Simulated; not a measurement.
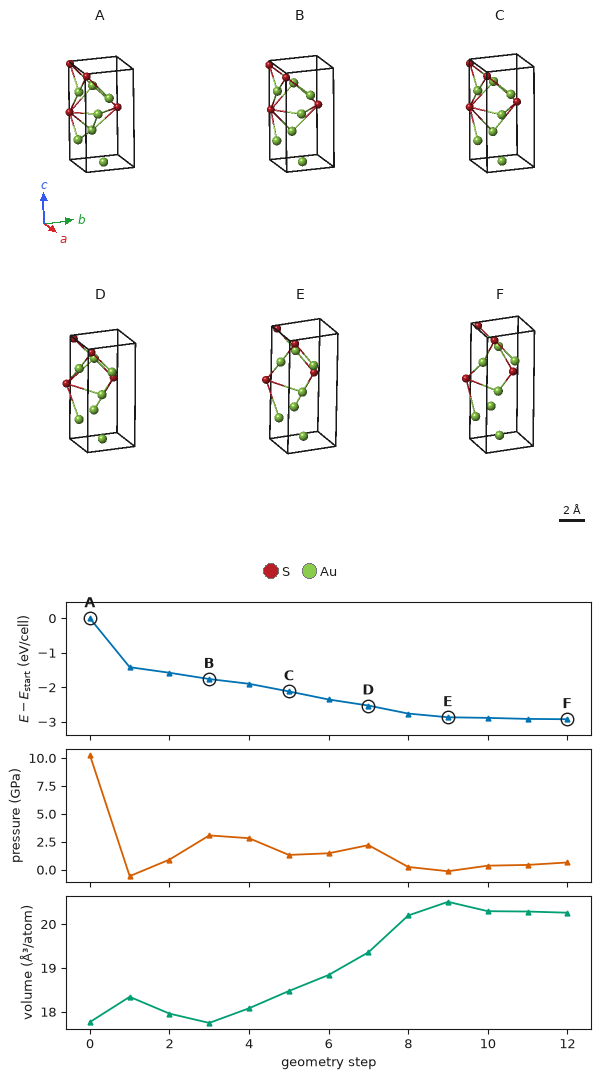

Frames of a relaxation of crystalline Au$_{3}$S (built on the Cu3Au (L1_2)_221 type) (coarse preliminary run), marked on the history of the run. The picture is a ball-and-stick view of the cell of the calculation, seen slightly off an axis.

The calculation used an electronic-structure code, DFT PBE, scalar-relativistic, plane waves, PAW. Settings: plane-wave cutoff 420 eV; k-point mesh 6 × 6 × 4; occupations gaussian; smearing width 0.1 eV; no spin polarisation; cell and atoms relaxed; force threshold 0.015 eV/Å; at most 120 steps.

> Describe the path.

The run was cut off at its time limit before the relaxation converged, so the last structure is only a point on the way. The atom that moves furthest relative to the cell is an S atom (1.08 Å along [2 −2 1]). By element the largest moves are S 1.08 Å, Au 0.58 Å. The volume changes by +14.0 %, with a 4.083 → 4.094 Å (+0.3 %), b 4.190 → 4.117 Å (−1.7 %), c 8.314 → 9.696 Å (+16.6 %), α 89.5° → 85.2°, β 92.0° → 95.5°, γ 90.1° → 91.0°. Some distances before and after: Au–S 2.561 → 3.844 Å, Au–S 2.781 → 3.860 Å, Au–S 2.911 → 3.890 Å, Au–S 2.885 → 3.860 Å. Bonds break: Au–S (2.56 → 3.84 Å), Au–S (2.78 → 3.86 Å), Au–S (2.88 → 3.84 Å), Au–S (2.89 → 3.86 Å). Among the angles between lasting bonds that change: Au–S–Au 56.1° → 104.1°, Au–S–Au 66.5° → 110.5°, Au–S–Au 63.2° → 103.4°. The space group stays P1 (No. 1). Over 12 geometry steps the energy falls by 2.920 eV per cell of the calculation. The largest force component goes from 4.4 to 0.35 eV/Å. The pressure goes from 10.27 to 0.66 GPa. From step 0 to 3: an Au atom moves most (0.38 Å), volume −0.1 %, energy −1.757 eV per cell of the calculation. From step 3 to 5: S atoms move most (0.31 Å), volume +4.1 %, energy −0.358 eV per cell of the calculation. From step 5 to 7: an S atom moves most (0.38 Å), volume +4.8 %, energy −0.409 eV per cell of the calculation. From step 7 to 9: an S atom moves most (0.32 Å), volume +5.9 %, energy −0.339 eV per cell of the calculation. From step 9 to 12: an Au atom moves most (0.43 Å), volume −1.2 %, energy −56.5 meV per cell of the calculation.

```json
{"step": "0", "E − E(0), meV/atom": "0.00", "largest force component, eV/Å": "4.4269", "pressure, GPa": "10.27", "volume, Å³/atom": "17.768"}
{"step": "1", "E − E(0), meV/atom": "-176.77", "largest force component, eV/Å": "0.8402", "pressure, GPa": "-0.56", "volume, Å³/atom": "18.344"}
{"step": "2", "E − E(0), meV/atom": "-196.95", "largest force component, eV/Å": "0.4110", "pressure, GPa": "0.92", "volume, Å³/atom": "17.961"}
{"step": "3", "E − E(0), meV/atom": "-219.63", "largest force component, eV/Å": "0.4160", "pressure, GPa": "3.08", "volume, Å³/atom": "17.749"}
{"step": "4", "E − E(0), meV/atom": "-236.86", "largest force component, eV/Å": "0.5973", "pressure, GPa": "2.83", "volume, Å³/atom": "18.083"}
{"step": "5", "E − E(0), meV/atom": "-264.43", "largest force component, eV/Å": "0.3599", "pressure, GPa": "1.33", "volume, Å³/atom": "18.476"}
{"step": "6", "E − E(0), meV/atom": "-293.64", "largest force component, eV/Å": "0.4622", "pressure, GPa": "1.48", "volume, Å³/atom": "18.842"}
{"step": "7", "E − E(0), meV/atom": "-315.61", "largest force component, eV/Å": "0.6210", "pressure, GPa": "2.21", "volume, Å³/atom": "19.359"}
{"step": "8", "E − E(0), meV/atom": "-344.56", "largest force component, eV/Å": "0.2743", "pressure, GPa": "0.26", "volume, Å³/atom": "20.199"}
{"step": "9", "E − E(0), meV/atom": "-357.99", "largest force component, eV/Å": "0.0826", "pressure, GPa": "-0.13", "volume, Å³/atom": "20.510"}
{"step": "10", "E − E(0), meV/atom": "-360.17", "largest force component, eV/Å": "0.1096", "pressure, GPa": "0.37", "volume, Å³/atom": "20.296"}
{"step": "11", "E − E(0), meV/atom": "-363.92", "largest force component, eV/Å": "0.2086", "pressure, GPa": "0.44", "volume, Å³/atom": "20.289"}
{"step": "12", "E − E(0), meV/atom": "-365.05", "largest force component, eV/Å": "0.3502", "pressure, GPa": "0.66", "volume, Å³/atom": "20.262"}
```

Time and hardware: the PBE cell relaxation behind this (8 atoms in its input) was stopped at its time limit after 15 min of wall time on one thread of Intel Xeon Platinum 8488C (Sapphire Rapids), with a peak memory of 0.92 GiB. The command was `dft run input.yaml --threads 1 --pin off --max-ram 2560MiB --backend cpu --events-out ev --progress --plain --runs-dir out`. The host was shared, and the program was a development build.
